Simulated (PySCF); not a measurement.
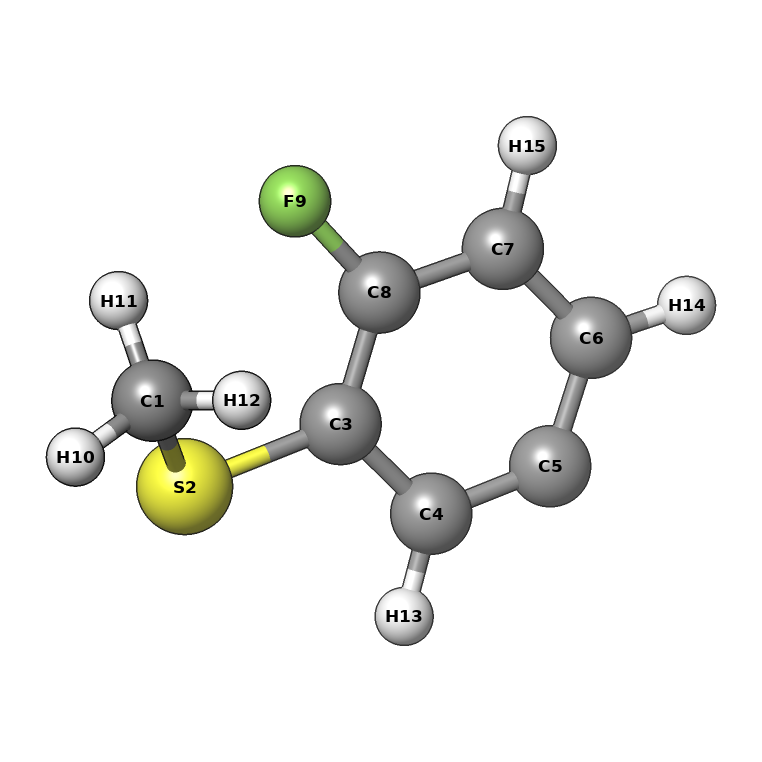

Charge 0, doublet. The computed structure is the end point of a GFN2-xTB optimisation. No frequency run is at hand to confirm it as a minimum. Level of theory: UKS B3LYP, pcH-1 on C F H S, non-relativistic (PySCF 2.14.0).

Give the isotropic hyperfine couplings (Fermi-contact term alone) of C1, S2, C3, C4, C5, C6, C7, C8, F9, H10, H11, H12, H13, H14, H15.

```tsv
atom	isotope	a_iso (MHz)
C1	13C	1.2
S2	33S	1.8
C3	13C	61.9
C4	13C	20.1
C5	13C	405.8
C6	13C	18.2
C7	13C	55.5
C8	13C	−9.4
F9	19F	8.5
H10	1H	1.6
H11	1H	0.0
H12	1H	1.1
H13	1H	57.2
H14	1H	53.5
H15	1H	13.7
```

Time and hardware: the PySCF run behind this (15 atoms in its input) took 2.1 min on one thread of Arm Neoverse V2, with a peak memory of 0.98 GiB. The host was shared, so the time is rough.
